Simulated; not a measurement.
# Monolayer VSeS (1T type, a generated structure): what a tunnelling microscope would see, part 3 of 3

The task: relax monolayer VSeS (1T type, a generated structure) and compute the vacuum tail of its states by energy, as an STM tip samples it.

DFT PBE+D3(BJ), scalar-relativistic, plane waves, PAW.

**5. Densities by energy window**

The windows are in eV from the zero of bias; a denser mesh resolves them.

File input.yaml:

```yaml
crystal:
  lattice:
    - [3.2281089944, 0.0, 0.0]
    - [-1.6140544972, 2.7956243953, 0.0]
    - [0.0, 0.0, 21.0517498511]
  atoms:
    - { symbol: V, position: [0.0, 0.0, 0.5057787129], spin: 0.62 }
    - { symbol: S, position: [0.3333333333, 0.6666666667, 0.5724820947] }
    - { symbol: Se, position: [0.6666666667, 0.3333333333, 0.4275179053] }
basis:
  ecutwfc: 420.0
  fft_grid_basis: typed
kpoints:
  mp_grid: { grid: [24, 24, 1] }
hamiltonian:
  xc: pbe
  dispersion: d3bj
  pseudopotentials: { kind: paw }
scf:
  occupations: { method: gaussian, width: 0.05 }
output:
  forces: true
  eigenvalues: true
  populations: true
  band_densities:
    - { e_range: [-2.0, -1.0] }
    - { e_range: [-1.0, -0.5] }
    - { e_range: [-0.5, -0.25] }
    - { e_range: [-0.25, 0.0] }
    - { e_range: [0.0, 0.25] }
    - { e_range: [0.25, 0.5] }
    - { e_range: [0.5, 1.0] }
    - { e_range: [1.0, 1.5] }
  band_residual_tolerance: 1.0e-05
  write_potential: true
  elf: true
  write_density: true
  volumetric_format: npy
efield:
  axis: 3
  dipole_correction: true
  ramp_width: 0.04
magnetization:
  spin_polarized: true
checkpoint:
  read: start.run
  write: ck
  compress: false
  write_wavefunctions: false
  write_every: 100000
```

Started as:

```sh
$ dft run input.yaml --threads 1 --pin off --max-ram 2211MiB --backend cpu --events-out ev --progress --plain --runs-dir out
```

What it wrote:

```text
[... 1 line left out ...]
Warning: RAYON_NUM_THREADS=1 ignored (pool sized by the plan → 1); use --threads N
Engine: dft, aarch64-unknown-linux-gnu
Pseudopotentials: kind: paw
Pseudopotential: V, paw, valence charge 13, recommended cutoff 420 eV (normal), V.paw
Pseudopotential: S, paw, valence charge 6, recommended cutoff 420 eV (normal), S.paw
Pseudopotential: Se, paw, valence charge 16, recommended cutoff 420 eV (normal), Se.paw
Functional definition: PBE
  parameter kappa = 0.804
  parameter beta = 0.06672455060314922
  exchange = pbe_x(kappa = kappa, mu = beta*pi^2/3)
  correlation = pbe_c(beta = beta)
Crystal: 3 atoms, lattice volume = 189.983 Å³
Basis set: ecut = 420 eV, 3755 PW (Γ), exchange–correlation on 48×48×288 points (8 copies of the dense FFT grid, shifted against one another)
Bands: 22, of which v1, the nominal top of the filled ones, is band 18 counted from 1 (17 counted from 0)
Symmetry: 6 space group operations
k-points: 61 of 576 (time reversal used)
Non-local potential: V, projectors of the file, l = 0: 3, l = 1: 2, l = 2: 3, l = 3: 1
Non-local potential: S, projectors of the file, l = 0: 2, l = 1: 2, l = 2: 2
Non-local potential: Se, projectors of the file, l = 0: 2, l = 1: 2, l = 2: 3, l = 3: 1
PAW form: soft (Blöchl's): semilocal exchange-correlation on the pseudo side does not see the compensation charge
PAW one-centre angular grid: V, 590 points (default); XC on 64 Gauss nodes
PAW one-centre angular grid: S, 110 points (default); XC on 64 Gauss nodes
PAW one-centre angular grid: Se, 590 points (default); XC on 64 Gauss nodes
Initial density: read from a saved state, or passed on in memory by an earlier SCF of this step, an earlier step, the calling program or the single point that the run made first
Stability of the state it starts from, as read at its close in the collinear treatment: not read, because the mixer in use, unlike msr1, does not test its closes by its own steps (another_mixer); its run was given moments
Starting moments: Σ|m| = 0.62 μB on 1 of 3 sites; this step starts from the density that it was given
Initial wavefunctions: pseudopotential atomic-orbital guess
Functional: x = pbe(κ = 0.804, μ = 0.2195149727645171), c = pbe(β = 0.06672455060314922)
iter 1 solved again at ethr=7.90e-7 eV; its pass at ethr=3.10e-3 eV (dr2=2.77e-4 eV) is discarded
SCF iter   1: F=—  HF=-9286.831652 eV  |F-HF|=—  |Δ(HF+E_count)|=         —  Δρ=4.61e-4 (↑4.61e-4 ↓2.10e-4)  dr2=3.20e-4  dr2_m=1.76e-4  M=0.625 μB ∫|m|=0.796 μB  β_m=1.20  ethr=7.90e-7  p=-0.027 e·Å  D=-2.58e-2 V/Å  ΔV_dip=0.54 eV  dr2_dipole=6.93e-6  V_vac-E_F(+/−)=5.44/4.90 eV  ⟨swp⟩=4.1  Hψ=22084  notcnv=0
efield: sawtooth ramp at fractional position 0.9800 (handed on by an earlier solve), width 0.0400; the density the first Hamiltonian is built on has a dipole p = -0.027 e·Å; the dipole correction subtracts the counter field D = -2.58e-2 V/Å, which shifts the + side's vacuum level by +0.54 eV against the − side's; the planar-averaged density in the ramp window peaks in size at 7.1e-6 e/Å³
preconditioner: auto → LDOS  [metal: Δε(μ)=0.018 eV  Ē_g=7.171 eV  σ=0.050 eV  W_gap=0.20  n_scr=12 (ndim 8)  ℏωp=11.1 eV  f_vac=0.686  D(μ)=1.49/eV (n_scr^D=6)]
spin=Collinear: LDOS preconditioning applied to the charge; magnetization (m = ρ↑ − ρ↓) channel mixes plain (no charge-response kernel on spin).
SCF iter   2: F=—  HF=-9286.831669 eV  |F-HF|=—  |Δ(HF+E_count)|=   1.75e-5  Δρ=1.41e-4 (↑1.41e-4 ↓5.96e-5)  dr2=6.65e-5  dr2_m=6.78e-6  M=0.618 μB ∫|m|=0.789 μB  β_m=0.37  ethr=7.90e-7  p=-0.027 e·Å  D=-2.57e-2 V/Å  ΔV_dip=0.54 eV  dr2_dipole=3.92e-7  V_vac-E_F(+/−)=5.44/4.90 eV  ⟨swp⟩=1.1  Hψ=2700  notcnv=0
density mixer auto → msr1: a metal under ldos (density of states about μ 1.16 of a free-electron gas's, 12 screened modes)
SCF iter   3: F=—  HF=-9286.831685 eV  |F-HF|=—  |Δ(HF+E_count)|=   1.62e-5  Δρ=5.48e-5 (↑5.44e-5 ↓5.48e-5)  dr2=5.93e-6  dr2_m=2.74e-6  M=0.614 μB ∫|m|=0.784 μB  β_m=0.69  ethr=1.90e-7  p=-0.027 e·Å  D=-2.57e-2 V/Å  ΔV_dip=0.54 eV  dr2_dipole=6.95e-8  V_vac-E_F(+/−)=5.44/4.90 eV  ⟨swp⟩=1.6  Hψ=3177  notcnv=0
SCF iter   4: F=—  HF=-9286.831755 eV  |F-HF|=—  |Δ(HF+E_count)|=   7.00e-5  Δρ=8.73e-5 (↑8.73e-5 ↓4.16e-5)  dr2=8.51e-6  dr2_m=6.94e-6  M=0.608 μB ∫|m|=0.774 μB  β_m=0.84  ethr=1.69e-8  p=-0.027 e·Å  D=-2.58e-2 V/Å  ΔV_dip=0.54 eV  dr2_dipole=2.09e-7  V_vac-E_F(+/−)=5.45/4.90 eV  ⟨swp⟩=2.2  Hψ=4853  notcnv=0
SCF iter   5: F=—  HF=-9286.831762 eV  |F-HF|=—  |Δ(HF+E_count)|=   6.77e-6  Δρ=3.14e-5 (↑1.30e-5 ↓3.14e-5)  dr2=1.70e-6  dr2_m=7.34e-7  M=0.604 μB ∫|m|=0.768 μB  β_m=0.92  ethr=1.69e-8  p=-0.027 e·Å  D=-2.58e-2 V/Å  ΔV_dip=0.54 eV  dr2_dipole=3.40e-8  V_vac-E_F(+/−)=5.45/4.90 eV  ⟨swp⟩=2.0  Hψ=3969  notcnv=0
SCF iter   6: F=—  HF=-9286.831763 eV  |F-HF|=—  |Δ(HF+E_count)|=   1.11e-6  Δρ=7.29e-6 (↑7.29e-6 ↓4.42e-6)  dr2=1.77e-7  dr2_m=2.53e-8  M=0.603 μB ∫|m|=0.765 μB  β_m=0.82  ethr=4.85e-9  p=-0.027 e·Å  D=-2.58e-2 V/Å  ΔV_dip=0.54 eV  dr2_dipole=2.46e-10  V_vac-E_F(+/−)=5.45/4.90 eV  ⟨swp⟩=2.8  Hψ=5266  notcnv=0
SCF iter   7: F=—  HF=-9286.831763 eV  |F-HF|=—  |Δ(HF+E_count)|=   3.24e-8  Δρ=1.85e-6 (↑1.71e-6 ↓1.85e-6)  dr2=1.77e-8  dr2_m=2.08e-9  M=0.603 μB ∫|m|=0.765 μB  β_m=0.77  ethr=2.86e-10  p=-0.027 e·Å  D=-2.58e-2 V/Å  ΔV_dip=0.54 eV  dr2_dipole=1.13e-11  V_vac-E_F(+/−)=5.45/4.90 eV  ⟨swp⟩=15.5  Hψ=22150  notcnv=0
SCF iter   8: F=-9286.831763 eV  HF=-9286.831763 eV  |F-HF|=3.63e-9  |Δ(HF+E_count)|=   1.23e-8  Δρ=6.63e-7 (↑6.63e-7 ↓4.94e-7)  dr2=5.07e-10  dr2_m=4.39e-10  M=0.603 μB ∫|m|=0.765 μB  ethr=5.07e-11  p=-0.027 e·Å  D=-2.58e-2 V/Å  ΔV_dip=0.54 eV  dr2_dipole=5.26e-11  V_vac-E_F(+/−)=5.45/4.90 eV  ⟨swp⟩=12.0  Hψ=18799  notcnv=0
SCF 1 converged in 8 iterations: F = -9286.831763 eV  dr2 = 5.07e-10
WARN: The output density's exchange-correlation potential varies sharply where the density is thin. Do not read a vacuum level from v_tot or v_xc, or from such a field of the output density. On a cell that repeats whose density bears no net charge and no dipole along the vacuum's axis use v_es (v_loc + v_h of the components); under efield.dipole_correction with no amplitude use v_es + v_field, which holds any external_charges[].barrier, or the levels of the report's work_function block, which leave it out; under a non-zero efield.amplitude the vacuum is tilted and has no level; on a cell that repeats and bears such a dipole with no correction it is tilted too, and efield.dipole_correction with no amplitude gives each side of its ramp a level where efield: is served; in a cell that repeats whose density bears a net charge (total_charge, or a fill off its count) it is curved and has none; of a slab under crystal.periodic whose density bears no net charge use v_es, which has a level on each side, short of where the two are joined; of another it falls or rises all the way out and has none; of a slab beside external_charges read slab_vacuum_level instead, which it has where they leave it neutral. The grid or the basis barely resolves most such structure, and the values can differ between equally converged runs; as a rule a tighter scf.convergence.dr2_threshold does not remove it. Where the density itself ripples (under the LDA too) a higher basis.ecutwfc lessens it. The files hold the spikes' plane waves up to the density's cutoff. Files: v_tot_of_output_density and the like, and their columns of v_z.tsv (output.write_potential); v_xc_of_output_density and the like, and their columns of v_comp_z.tsv (output.write_potential_components). Measured: with its Gaussian average of σ = 0.25 Å subtracted twice, the exchange-correlation potential is over 0.1 eV at 23 of the grid points where the equally averaged density (valence and model cores) is under 1e-3 e/Å³, and 0.261 eV at the most among them, at an averaged density of 1.7e-8 e/Å³. The input density's (outcome.potential() and, of a run that writes arrays, v_tot and v_xc) is over 0.1 eV, so measured, at 4 points of its own thin density, 0.147 eV at the most. See output.write_potential in the manual, Limitations
NSCF: frozen V_eff on 61 k-points
efield: sawtooth ramp at fractional position 0.9800 (kept from the solve that this one continues, or follows in the run), width 0.0400; the density the first Hamiltonian is built on has a dipole p = -0.027 e·Å; the dipole correction subtracts the counter field D = -2.58e-2 V/Å, which shifts the + side's vacuum level by +0.54 eV against the − side's; the planar-averaged density in the ramp window peaks in size at 7.1e-6 e/Å³
SCF converged after 8 iterations
Magnetization: 0.6026 μB (17.8013 up, 17.1987 down)
Absolute magnetization: 0.7624 μB (∫|ρ↑−ρ↓|, with the PAW one-centre terms)
Spin contamination: 0.0172 ħ² per cell (⟨S²⟩ above its minimum at these occupations)
Per-site moments (μB) at R_I (Å): [(0.5296152396939735, 0.962584861394679), (-0.004428819662353737, 0.962584861394679), (-0.039058363820725, 1.0261145898281376)]
Free energy (F): -9286.831763 eV
Harris-Foulkes:  -9286.831763 eV  (|F-HF|=3.63e-9)
Internal energy: -9286.829617 eV  (E = F + TS)
E sigma→0 (E₀):  -9286.830690 eV
Entropy (-TS):   -0.002146 eV (-0.715 meV/atom)
Fermi energy:    -0.702431 eV
Dipole field:    D = -0.025809 V/Å  (p = -0.027098 e·Å, saw-weighted, corrected)
Work function:   Φ+ = 5.4474 eV   Φ− = 4.9041 eV
Levels:          The Fermi level and band energies are counted from a zero that moves with the ramp; work functions are not
--- Per-component energies (eV) ---
  E_band       = -953.968176
  E_kinetic    = 562.070281
  E_local      = -30796.968958  (includes V_loc(G=0)·N_el)
  E_nonlocal   = -613.329722
  E_hartree    = 15114.665743
  E_xc         = -332.274247
  E_vxc        = -351.646563  (∫ρ·V_xc dr)
  E_paw        = -3623.923229  (= ΣΔE_a)
  E_vpaw       = 16.928162  (= ΣTr[D̂ρ^β])
  E_aug_tail   = -0.000333  (compensation charges beyond the density's cutoff)
  E_efield     = 0.000350  (sawtooth field / dipole correction)
  E_vefield    = -0.352304  (∫n·V_field dr)
  E_ewald      = 10403.867351
  E_disp       = -0.936853  (pairwise vdW)
  E_smearing   = -0.002146  (= −TS)
  E_closure    = -0.000000  (closes the sum)
  Σ components = -9286.831763   (vs F -9286.831763, Δ=0.00e0)
--- Forces (eV/Å), atoms counted from 1 ---
  atom   1  V     -0.00000000     0.00000000    -0.04352144
  atom   2  S      0.00000000     0.00000000     0.03099367
  atom   3  Se    -0.00000000    -0.00000000     0.01252710
  max |Σ_I F_I| component: 6.68e-7 eV/Å
--- Band table (eV; the first three rows and the last of 122) ---
  k-point 0 ↑: bands = ["-65.6837", "-48.4831", "-48.4831", "-48.4289", "-48.4289", "-48.4083", "-39.5076", "-39.5076", "-39.4737", "-15.3251", "-14.1366", "-6.2203", "-3.3985", "-3.3985", "-3.0326", "-1.0831", "-1.0831", "-0.8011", "0.1597", "0.1597", "2.6871", "2.6871"]
  k-point 1 ↑: bands = ["-65.6835", "-48.4831", "-48.4830", "-48.4289", "-48.4289", "-48.4082", "-39.5097", "-39.5081", "-39.4733", "-15.2998", "-14.1218", "-6.1919", "-3.5618", "-3.3913", "-2.8931", "-1.1619", "-1.1370", "-0.8376", "0.1375", "0.1960", "2.5552", "2.6598"]
  k-point 2 ↑: bands = ["-65.6829", "-48.4831", "-48.4827", "-48.4290", "-48.4289", "-48.4081", "-39.5159", "-39.5095", "-39.4720", "-15.2246", "-14.0780", "-6.1076", "-3.8413", "-3.3716", "-2.6898", "-1.4482", "-1.2723", "-0.8967", "0.1016", "0.2783", "2.2391", "2.5880"]
  k-point 60 ↓: bands = ["-65.0754", "-48.4906", "-48.4903", "-48.4370", "-48.4366", "-48.4103", "-39.0265", "-39.0238", "-38.8211", "-13.0518", "-12.8967", "-5.4761", "-5.4726", "-5.4191", "-4.1489", "-3.5370", "-3.4965", "0.4495", "0.4935", "0.5223", "1.9679", "2.2203"]
--- Löwdin populations: 3 sites ---
  site symbol       q [e]    m [muB]
     0      V     12.3741     0.6668
     1      S      6.2372    -0.0091
     2     Se     16.1856    -0.0637
  spilling = 0.005804 (of n_electrons = 35.000000)
--- Band densities, each state counted as filled ---
  window                                       electrons  max residual (eV)  cut levels
  e_range: [-2, -1]                  0.937500 + 0.890625             7.1e-9           0
  e_range: [-1, -0.5]                0.312500 + 0.166667             7.0e-9           0
  e_range: [-0.5, -0.25]             0.274306 + 0.130208             5.8e-9           0
  e_range: [-0.25, 0]                0.376736 + 0.166667             5.8e-9           0
  e_range: [0, 0.25]                 0.093750 + 0.232639             3.0e-6           0
  e_range: [0.25, 0.5]               0.083333 + 0.376736             1.4e-6           0
  e_range: [0.5, 1]                  1.321181 + 0.232639             3.4e-6           0
  e_range: [1, 1.5]                  0.682292 + 1.307292             3.6e-6           0
```

Wall time 3 min (1 thread of Arm Neoverse N1, shared host); peak memory 0.69 GiB.

This gives work function 5.45 eV (top face), 4.90 eV (bottom face); dipole along +c -0.027 e·Å per cell.

band_densities.tsv:

```
# window	n_electrons_up	n_electrons_dn	max_residual_ev	n_cut_levels
# fermi_ev = -0.702431
# range_zeros_ev = -0.702431 -0.702431
# range_zeros_ev: from where a range's energies are measured, in spin up and in spin down where the run solves two channels
e_range_-2_-1	0.937500	0.890625	7.079e-9	0
e_range_-1_-0.5	0.312500	0.166667	7.006e-9	0
e_range_-0.5_-0.25	0.274306	0.130208	5.778e-9	0
e_range_-0.25_0	0.376736	0.166667	5.796e-9	0
e_range_0_0.25	0.093750	0.232639	3.029e-6	0
e_range_0.25_0.5	0.083333	0.376736	1.415e-6	0
e_range_0.5_1	1.321181	0.232639	3.369e-6	0
e_range_1_1.5	0.682292	1.307292	3.596e-6	0
```

**6. Simulated images**

Images follow the Tersoff–Hamann model: the current is the local density of the sample's states between the Fermi level and the bias, at the tip's centre.

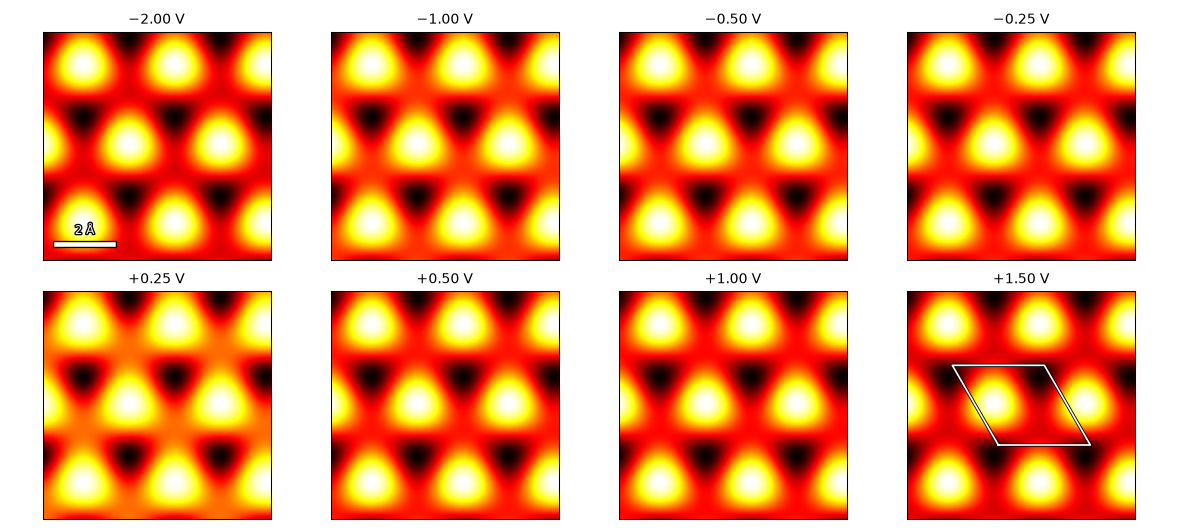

Constant-current images of monolayer VSeS (1T type, a generated structure) at 8 sample biases, each on its own colour scale; the last shows the surface cell.

> How do the images change with bias?

```csv
bias,set point (e/Å³),corrugation,brightest over
−2.00 V,6.4 × 10⁻⁶,15 pm,top S atoms
−1.00 V,3.5 × 10⁻⁶,16 pm,top S atoms
−0.50 V,3.2 × 10⁻⁶,14 pm,top S atoms
−0.25 V,2.0 × 10⁻⁶,13 pm,top S atoms
+0.25 V,7.0 × 10⁻⁷,20 pm,top S atoms
+0.50 V,3.1 × 10⁻⁶,12 pm,top S atoms
+1.00 V,7.4 × 10⁻⁶,10 pm,top S atoms
+1.50 V,1.6 × 10⁻⁵,7 pm,top S atoms
```

The slab has states at the Fermi level, though not all of them need reach the top face. Its work function (top face) is 5.45 eV.

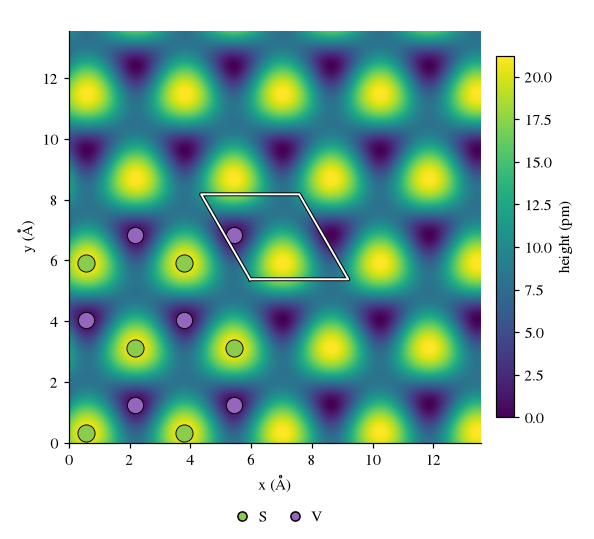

Constant-current image at a set point of 7.1 × 10⁻⁶ e/Å³, bias −0.25 V (filled states); exposed atoms are drawn over one corner and one cell is outlined.

The brightest spots lie over the top S atoms; the darkest points are over the V atoms about 1.4 Å below the slab's top atoms. The corrugation is 21 pm at a mean tip height of 3.5 Å.

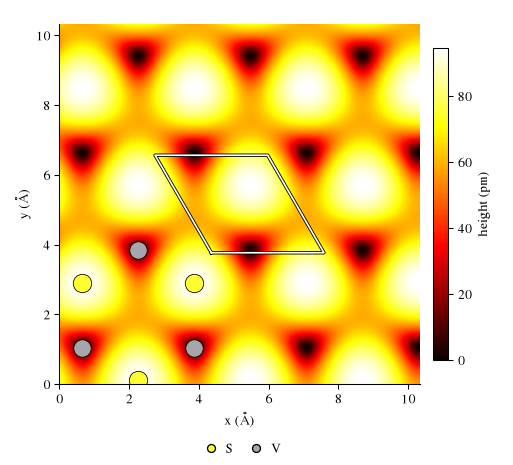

Constant-current image at a set point of 3.4 × 10⁻⁵ e/Å³, bias +0.25 V (empty states); exposed atoms are drawn over one corner and one cell is outlined.

The brightest spots lie over the top S atoms; the darkest points are over the V atoms about 1.4 Å below the slab's top atoms. The corrugation is 95 pm at a mean tip height of 2.4 Å.

**7. More from the same densities**

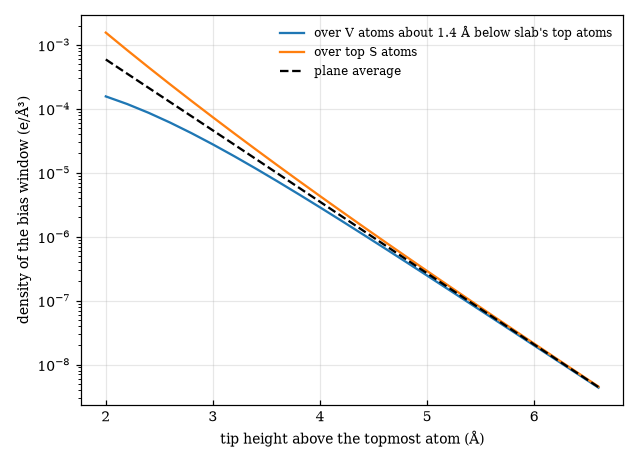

Approach curves over monolayer VSeS (1T type, a generated structure) at a sample bias of −1.00 V.

> Estimate the decay constant and the apparent barrier, and compare with the vacuum level.

Near 4 Å the plane average falls as exp(−2.58 z/Å), a factor of 13 per ångström, which gives an apparent barrier of 6.3 eV (0.952 eV Å² times the slope squared). The vacuum level lies 5.45 eV above zero bias.

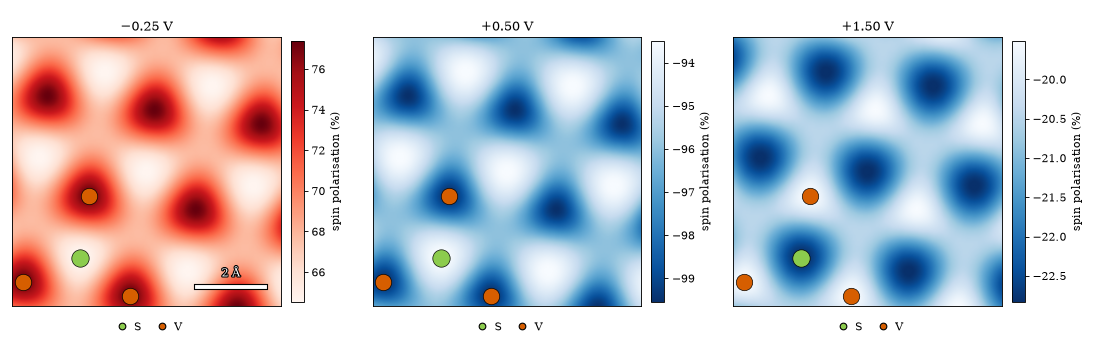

Spin polarisation (up minus down, over the sum) of the tunnelling density 3.6 Å above monolayer VSeS (1T type, a generated structure).

> What would a spin-polarised tip see, and which atoms carry the moments?

At −0.25 V the plane average is +69 %, from +65 % over the top S atoms to +77 % over the V atoms about 1.4 Å below the slab's top atoms. At +0.50 V the plane average is −96 %, from −100 % over the V atoms about 1.4 Å below the slab's top atoms to −93 % over the top S atoms. At +1.50 V it is nearly uniform at −21 %. The cell's net moment is 0.6 μB; the highest magnetic atoms carry +0.5 μB (V, 1.4 Å below the top).

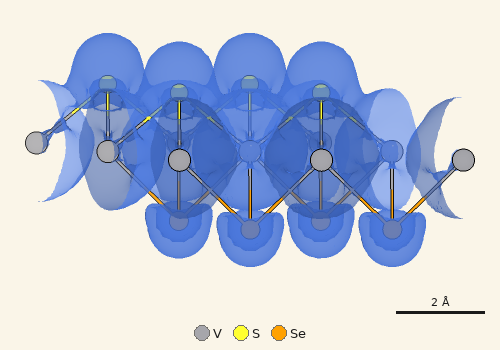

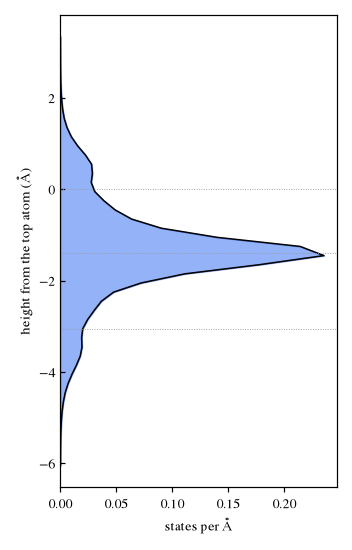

Density of all states between 0.00 and +0.25 eV from the Fermi level in monolayer VSeS (1T type, a generated structure): blue isosurface at 5.0 × 10⁻³ e/Å³, seen from the side, and its sum over planes (dotted lines mark the atomic planes).

The density is that of the smooth PAW orbitals, smoothed near the nuclei.

> How is this energy window spread over the atomic planes?

The window holds 0.33 states per cell. Shares by plane, top to bottom: S 20 %, V 65 %, Se 15 %. 

**8. What came out**

This closing draws on all 3 parts.

| quantity | value |
| --- | --- |
| work function, top face | 5.45 eV |
| gap of the slab on its mesh | none (metal) |
| moment | 0.60 μB/cell |
| corrugation at −0.25 V, tip 3.5 Å up | 21 pm |
| corrugation at +0.25 V, tip 2.4 Å up | 95 pm |

In words: At −0.25 V the brightest spots lie over the top S atoms; the darkest points are over the V atoms about 1.4 Å below the slab's top atoms. At +0.25 V the brightest spots lie over the top S atoms; the darkest points are over the V atoms about 1.4 Å below the slab's top atoms. A real tip's own states and forces would change the contrast.
